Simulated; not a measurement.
## Wannier-function calculation, with input and output: SnSe

SnSe (P6₃mc, 4 atoms in the cell), computed with DFT, PBE, plane waves, PAW.

The structure was built on a prototype by a generator. The run did not end well. The geometry comes from this level: r2SCAN.

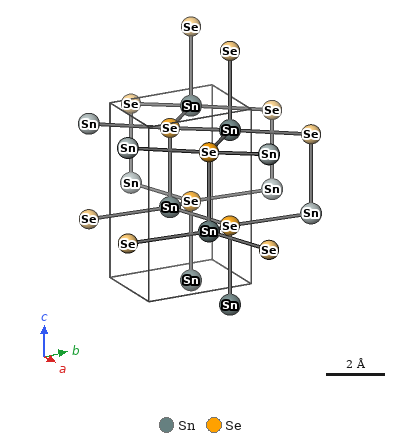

*The structure (ball-and-stick view of the cell of the calculation, repeated 2 × 1 × 1, seen slightly off an axis; neighbours outside the cell are drawn fainter). An atom can appear more than once, as a periodic image.*

**Input**
```yaml
crystal:
  lattice:
    - [5.0747781426, 0.0, 0.0]
    - [-2.5373890713, 4.3948867901, 0.0]
    - [0.0, 0.0, 6.1736757435]
  atoms:
    - { symbol: Sn, position: [0.3333333333, 0.6666666667, -0.0391356268] }
    - { symbol: Sn, position: [0.6666666667, 0.3333333333, 0.4608643732] }
    - { symbol: Se, position: [0.3333333333, 0.6666666667, 0.4141356268] }
    - { symbol: Se, position: [0.6666666667, 0.3333333333, 0.9141356268] }
kpoints:
  mp_grid: { grid: [6, 6, 4] }
  band_path:
    path:
      - [[0.0, 0.0, 0.0], [0.5, 2.128464547666e-17, -5.418459351314e-36], [0.3333333333333, 0.3333333333333, -5.795388694318e-36], [0.0, 0.0, 0.0], [9.646734908541e-53, -1.209254268316e-53, 0.5], [0.5, 2.128464547666e-17, 0.5], [0.3333333333333, 0.3333333333333, 0.5], [9.646734908541e-53, -1.209254268316e-53, 0.5]]
      - [[0.5, 2.128464547666e-17, 0.5], [0.5, 2.128464547666e-17, -5.418459351314e-36]]
      - [[0.3333333333333, 0.3333333333333, 0.5], [0.3333333333333, 0.3333333333333, -5.795388694318e-36]]
    npoints: 10
hamiltonian:
  xc: pbe
scf:
  occupations: { method: fixed }
  n_extra_bands: 6
output:
  forces: false
  stress: false
  eigenvalues: true
  wannier:
    kmesh: [6, 6, 4]
    projections: [{ species: Se, l: p, shell: 4 }]
    minimise: true
    write_hr: true
    conv_tol: 1.0e-08
    max_iter: 1000
    disentanglement: { window: [-16.31, 27.19], frozen_window: [0.62, 8.72] }
```

Run on 4 threads of Arm Neoverse V1, 24 GiB of memory available, shared host.

Command:
```bash
dft run input.yaml --threads 4 --pin off --max-ram 3686MiB --backend cpu --events-out ev --progress --plain --runs-dir out
```

**Log**
```
scf.n_extra_bands = 6 over 30 filled bands (N_el = 60.0): the run solves 36 bands
Engine: dft, aarch64-unknown-linux-gnu
Pseudopotentials: kind: paw
Pseudopotential: Sn, paw, valence charge 14, recommended cutoff 420 eV (normal), Sn.paw
Pseudopotential: Se, paw, valence charge 16, recommended cutoff 420 eV (normal), Se.paw
Functional definition: PBE
  parameter kappa = 0.804
  parameter beta = 0.06672455060314922
  exchange = pbe_x(kappa = kappa, mu = beta*pi^2/3)
  correlation = pbe_c(beta = beta)
Crystal: 4 atoms, lattice volume = 137.692 Å³
Basis set: ecut = 420 eV, 2715 PW (Γ)
Bands: 36, of which v1, the nominal top of the filled ones, is band 30 counted from 1 (29 counted from 0)
Symmetry: 12 space group operations
Space group: P63mc (ITA 186), of the structure as read, at distance tolerance 5.2e-5 Å
k-points: 21 of 144 (time reversal used)
Non-local potential: Sn, projectors of the file, l = 0: 2, l = 1: 2, l = 2: 2, l = 3: 2
Non-local potential: Se, projectors of the file, l = 0: 2, l = 1: 2, l = 2: 3, l = 3: 1
PAW form: soft (Blöchl's): semilocal exchange-correlation on the pseudo side does not see the compensation charge
PAW one-centre angular grid: Sn, 590 points (default); XC on 64 Gauss nodes
PAW one-centre angular grid: Se, 590 points (default); XC on 64 Gauss nodes
Initial density: superposition of atomic densities (neutral atoms: chi_scale 0, normalization atom), corrected by the library's trained network
Initial wavefunctions: pseudopotential atomic-orbital guess
Functional: x = pbe(κ = 0.804, μ = 0.2195149727645171), c = pbe(β = 0.06672455060314922)
SCF iter   1: F=—  HF=-22987.908661 eV  |F-HF|=—  |Δ(HF+E_count)|=         —  Δρ=1.49e-3  dr2=5.50e-3  ethr=1.77e-3  ⟨swp⟩=5.0  Hψ=2553  notcnv=0  defer=79
preconditioner: auto → Resta (q_TF=auto, 2.376 Å⁻¹)  ε∞=2.5  [insulator: Δε(μ)=0.889 eV  Ē_g=16.301 eV  n_scr=22 (ndim 8)  ℏωp=20.0 eV  f_vac=0.167  ε∞_Penn≈2.5]
SCF iter   2: F=—  HF=-22987.907265 eV  |F-HF|=—  |Δ(HF+E_count)|=   1.40e-3  Δρ=7.65e-4  dr2=1.18e-3  ethr=9.17e-6  ⟨swp⟩=2.0  Hψ=1387  notcnv=0  defer=82
SCF iter   3: F=—  HF=-22987.907796 eV  |F-HF|=—  |Δ(HF+E_count)|=   5.31e-4  Δρ=2.83e-4  dr2=2.41e-4  ethr=1.96e-6  ⟨swp⟩=3.0  Hψ=1395  notcnv=0  defer=82
SCF iter   4: F=—  HF=-22987.907950 eV  |F-HF|=—  |Δ(HF+E_count)|=   1.54e-4  Δρ=9.24e-5  dr2=3.15e-5  ethr=4.02e-7  ⟨swp⟩=2.0  Hψ=915  notcnv=0  defer=77
SCF iter   5: F=—  HF=-22987.907991 eV  |F-HF|=—  |Δ(HF+E_count)|=   4.07e-5  Δρ=2.77e-5  dr2=1.62e-6  ethr=5.25e-8  ⟨swp⟩=2.0  Hψ=931  notcnv=0  defer=43
SCF iter   6: F=—  HF=-22987.907999 eV  |F-HF|=—  |Δ(HF+E_count)|=   7.52e-6  Δρ=1.11e-5  dr2=2.65e-7  ethr=2.70e-9  ⟨swp⟩=2.0  Hψ=1352  notcnv=0  defer=49
SCF iter   7: F=-22987.907999 eV  HF=-22987.907999 eV  |F-HF|=1.08e-7  |Δ(HF+E_count)|=   5.05e-7  Δρ=3.67e-6  dr2=1.66e-8  ethr=1.67e-10  ⟨swp⟩=9.2  Hψ=3378  notcnv=0
SCF 1 converged in 7 iterations: F = -22987.907999 eV  dr2 = 1.66e-8
  greatest PAW one-centre occupation: 1.000 electrons in one spin orbital (limit 2), on the Se atom at site 3 (counted from 0), in its partial waves of l = 2
```

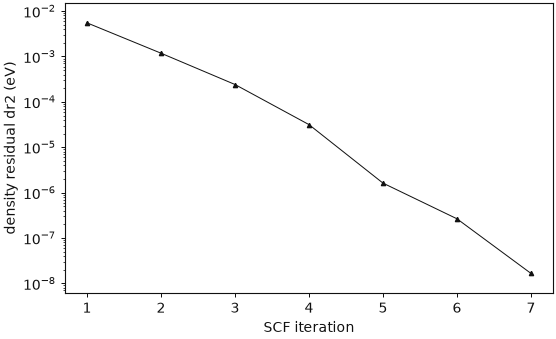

*Convergence of the self-consistent field: density residual dr2 against the SCF iteration.*

The residual falls at every step. The field converged; the run failed or was cut off later.

```
NSCF: frozen V_eff on 93 k-points
NSCF: frozen V_eff on 24 k-points
the Wannier pass solved 24 of the 144 points of its mesh, and has the states at the others by symmetry: states obtained by the crystal's operations at points that were solved too leave a residual of 2.16e-13 eV (read by the count's bands and the next), within 6.67e-6 eV
NSCF: frozen V_eff on 24 k-points
the Wannier pass solved 24 of the 144 points of its mesh, and has the states at the others by symmetry: states obtained by the crystal's operations at points that were solved too leave a residual of 3.28e-13 eV (read by the count's bands and the next), within 6.67e-6 eV
NSCF: frozen V_eff on 24 k-points
the Wannier pass solved 24 of the 144 points of its mesh, and has the states at the others by symmetry: states obtained by the crystal's operations at points that were solved too leave a residual of 3.36e-13 eV (read by the count's bands and the next), within 6.67e-6 eV
NSCF: frozen V_eff on 24 k-points
the Wannier pass solved 24 of the 144 points of its mesh, and has the states at the others by symmetry: states obtained by the crystal's operations at points that were solved too leave a residual of 3.76e-13 eV (read by the count's bands and the next), within 6.67e-6 eV
NSCF: frozen V_eff on 24 k-points
WARN: the run was ended behind the SCF: a stop ahead of an NSCF pass. The result of record stands; what else was asked for is given out only as far as it was finished by then, or is formed of that. The run will not end as completed
SCF converged after 7 iterations
Free energy (F): -22987.907999 eV
Harris-Foulkes:  -22987.907999 eV  (|F-HF|=1.08e-7)
Internal energy: -22987.907999 eV  (E = F + TS)
E sigma→0 (E₀):  -22987.907999 eV
Fermi energy:    6.468851 eV
--- Per-component energies (eV) ---
  E_band       = -1110.890887
  E_kinetic    = 605.786669
  E_local      = -8008.130124  (includes V_loc(G=0)·N_el)
  E_nonlocal   = -1257.354545
  E_hartree    = 4098.637216
  E_xc         = -974.478991
  E_vxc        = -388.493574  (∫ρ·V_xc dr)
  E_paw        = -12087.318380  (= ΣΔE_a)
  E_vpaw       = -259.973435  (= ΣTr[D̂ρ^β])
  E_aug_tail   = -0.001181  (compensation charges beyond the density's cutoff)
  E_ewald      = -5365.048662
  E_smearing   = -0.000000  (= −TS)
  E_closure    = 0.000000  (closes the sum)
  Σ components = -22987.907999   (vs F -22987.907999, Δ=0.00e0)
--- Band table (eV; the first three rows and the last of 21) ---
  k-point 0: bands = ["-41.2061", "-41.2061", "-41.2047", "-41.2047", "-41.2047", "-41.2047", "-41.2040", "-41.2040", "-41.2039", "-41.2039", "-15.2472", "-15.2435", "-15.2435", "-15.2434", "-15.2434", "-15.2280", "-15.2280", "-15.2254", "-15.2149", "-15.2149", "-7.1239", "-6.1295", "-0.0737", "1.2650", "2.0493", "2.8913", "2.8913", "4.1460", "4.1460", "4.1647", "7.5407", "7.5407", "9.1043", "9.1043", "10.6196", "11.1148"]
  k-point 1: bands = ["-41.2061", "-41.2061", "-41.2047", "-41.2047", "-41.2047", "-41.2047", "-41.2040", "-41.2040", "-41.2039", "-41.2039", "-15.2442", "-15.2442", "-15.2440", "-15.2440", "-15.2433", "-15.2279", "-15.2253", "-15.2253", "-15.2163", "-15.2163", "-7.0003", "-6.3005", "-0.1837", "0.7116", "2.9762", "3.0527", "3.0527", "3.9404", "3.9404", "5.0010", "7.6151", "7.6151", "8.6925", "8.6925", "8.8813", "10.5869"]
  k-point 2: bands = ["-41.2061", "-41.2061", "-41.2047", "-41.2047", "-41.2047", "-41.2047", "-41.2040", "-41.2040", "-41.2040", "-41.2040", "-15.2448", "-15.2448", "-15.2448", "-15.2448", "-15.2348", "-15.2348", "-15.2202", "-15.2202", "-15.2202", "-15.2202", "-6.6739", "-6.6739", "0.0289", "0.0289", "3.4730", "3.4730", "3.4730", "3.4730", "4.8240", "4.8240", "8.0119", "8.0119", "8.0119", "8.0119", "8.5031", "8.5031"]
  k-point 20: bands = ["-41.2061", "-41.2061", "-41.2047", "-41.2047", "-41.2047", "-41.2047", "-41.2040", "-41.2040", "-41.2040", "-41.2040", "-15.2467", "-15.2467", "-15.2410", "-15.2410", "-15.2322", "-15.2322", "-15.2217", "-15.2217", "-15.2202", "-15.2202", "-6.4050", "-6.4050", "-1.2341", "-1.2341", "2.4413", "2.4413", "4.3731", "4.3731", "6.4689", "6.4689", "7.3455", "7.3455", "8.4738", "8.4738", "10.1221", "10.1221"]
Error: SIGTERM received: cancelled by the caller ahead of an NSCF pass, in an analysis behind the self-consistent cycle: that cycle's result was reported, and what else the deck asks for behind it is given out only as far as it was finished by then, or is formed of that: a resume of the run directory makes the rest
```

**What the run reported**

| quantity | value |
| --- | --- |
| outcome | stopped at the time limit |
| space group (tolerance 0.01 Å) | P6₃mc (186) |
| electrons treated | 60 |
| free energy | −22987.9080 eV |
| Fermi energy | 6.469 eV |
| gap on the k-point mesh | 0.88 eV |
| wall time | 29 s (CPU time 1.9 min) |
| peak memory | 0.75 GiB |

Settings chosen away from the usual ones: windows. The run was cut off by its time limit, so the output is incomplete. Warnings of the run: an analysis step after the SCF failed.
